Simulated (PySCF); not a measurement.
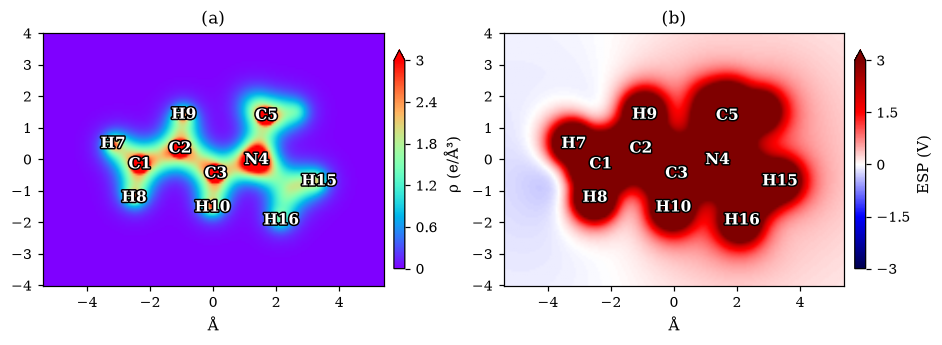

C5H10N (SMILES [CH2]/C=C/N(C)C) (doublet). (a) total electron density; (b) molecular electrostatic potential on the plane of atoms C1, C2 and C3.

Geometry: GFN2-xTB.

Theory: PySCF, UKS B3LYP, pcH-1 on C H N, non-relativistic, mean-field spin-orbit, GIAO.

Input

```
{"job": {"kind": "epr", "basis": "pcH-1"}, "charge": 0, "multiplicity": 2}
C      2.890517    -0.144421     0.156457
C      1.559976    -0.455656     0.205625
C      0.548679     0.469887     0.012655
N     -0.801721     0.244656     0.126347
C     -1.301684    -1.091649     0.316091
C     -1.707842     1.150622    -0.530333
H      3.646518    -0.893570     0.297464
H      3.221718     0.861958    -0.028342
H      1.294711    -1.487124     0.393688
H      0.813853     1.495350    -0.197182
H     -1.200465    -1.708212    -0.586719
H     -2.357624    -1.040230     0.581370
H     -0.763742    -1.572743     1.131440
H     -1.918034     0.845172    -1.564231
H     -2.652254     1.183946     0.016673
H     -1.280206     2.150957    -0.547174
```

Command:

```sh
OMP_NUM_THREADS=1 python probes_run.py task.json out
```

What do the fields say about this system?

The plane passes through C, N and H nuclei.
C–C (1.37 Å): ρ at the midpoint is about 2.1 e/Å³.
C–N (1.37 Å): ρ at the midpoint is about 2.2 e/Å³.
C–H (1.07 Å): ρ is about 2 e/Å³ halfway.
C–N (1.44 Å): the density is about 2 e/Å³ at the midpoint.
Outside the dense part of the molecule the potential is most negative (−0.3 V) near H8.

Cost: the PySCF run behind this (16 atoms in its input) needed 49 s on one thread of Arm Neoverse V1, with a peak memory of 0.97 GiB. The host was shared with other jobs, which can slow a run.
